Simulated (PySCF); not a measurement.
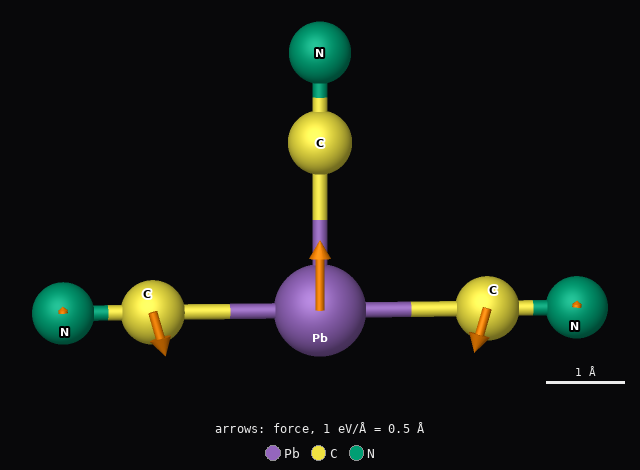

Starting geometry of PbC3N3 (charge +1) with the computed forces as orange arrows. A ball-and-stick model, seen face on.

These are results of PySCF, RKS r2SCAN, Pb def2-SVP with ECP60, C def2-SVP, N def2-SVP; non-relativistic Hamiltonian with scalar-relativistic core potentials; density fitting, not measurements.

Input file:
```
mol = gto.M(atom='''
Pb    -0.25596     0.00000     0.00000
C     -0.25596     0.00000     2.18500
N     -0.25596     0.00000     3.35500
C     -0.25596    -0.00000    -2.18500
N     -0.25596    -0.00000    -3.35500
C      1.92904     0.00000     0.00000
N      3.09904     0.00000     0.00000''',
    basis={'Pb': 'def2-SVP', 'C': 'def2-SVP', 'N': 'def2-SVP'},
    ecp={'Pb': 'def2-SVP'},
    charge=1, spin=0)
mf = dft.RKS(mol, xc='R2SCAN')
mf.grids.atom_grid = (50, 194)  # f atoms: at least (60, 302), unpruned
mf = mf.density_fit()  # Pb def2-universal-JKFIT, C def2-universal-JKFIT, N def2-universal-JKFIT
mf.conv_tol = 1e-08; mf.max_cycle = 55
mf.kernel(dm0)
# quasi-Newton relaxation in Cartesian coordinates to a largest gradient under 0.00045 Eh/bohr, steps kept in the point group
```

Command:
```bash
OMP_NUM_THREADS=2 python run.py
```

**Is this structure relaxed? If not, where do the atoms go?**

It isn't relaxed: the largest force vector, on Pb1, is 1.84 eV/Å. The final displacements follow the starting forces only in part (cosine between the two patterns 0.41). The largest moves after the best rigid fit, 1.00 Å, are those of N3 and N5. Largest moves by element: N 1.00 Å, Pb 0.80 Å, C 0.74 Å. Some distances before and after: Pb1–C2 2.185 → 2.132 Å. Among the angles between lasting bonds that change: C2–Pb1–C4 180.0° → 119.7°, C2–Pb1–C6 90.0° → 120.1°. The energy falls by 1.043 eV in 17 geometry steps. The largest force component goes from 1.8 to 0.005 eV/Å. Cost: 85 s on 2 threads of Arm Neoverse V2, with other jobs on the host, peak memory 0.72 GiB.
